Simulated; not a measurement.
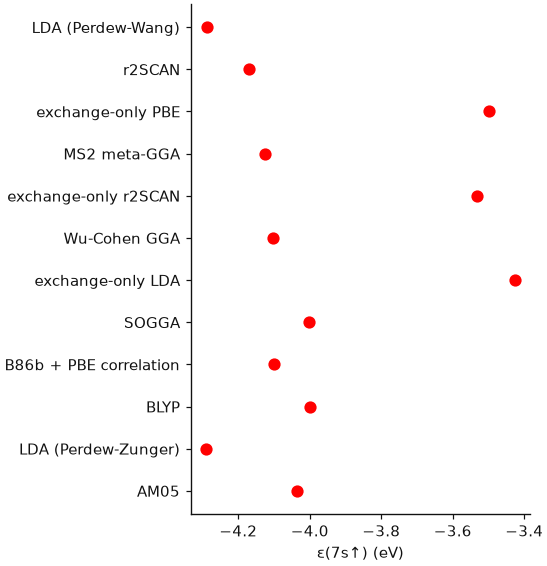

The neutral fermium atom; electrons: [Rn] 5f12 7s2 (high spin). All runs are scalar-relativistic, spin-polarised and spherical, computed with the in-house radial solver. The plot shows the eigenvalue (eV) of the 7s up orbital by 12 methods.

Question: How much do the methods differ, and in which order?

Answer: The deepest is LDA (Perdew-Zunger) (−4.29) and the shallowest exchange-only LDA (−3.43), a spread of 0.863 eV. In order (eV): LDA (Perdew-Zunger) (−4.29), LDA (Perdew-Wang) (−4.29), r2SCAN (−4.17), MS2 meta-GGA (−4.12), Wu-Cohen GGA (−4.10), B86b + PBE correlation (−4.10), AM05 (−4.04), SOGGA (−4.00), BLYP (−4.00), exchange-only r2SCAN (−3.53), exchange-only PBE (−3.50), exchange-only LDA (−3.43).

Timing: 12 timed runs behind this needed 0.4 to 0.62 s of wall time each (median 0.47 s), on one thread (processor not recorded).
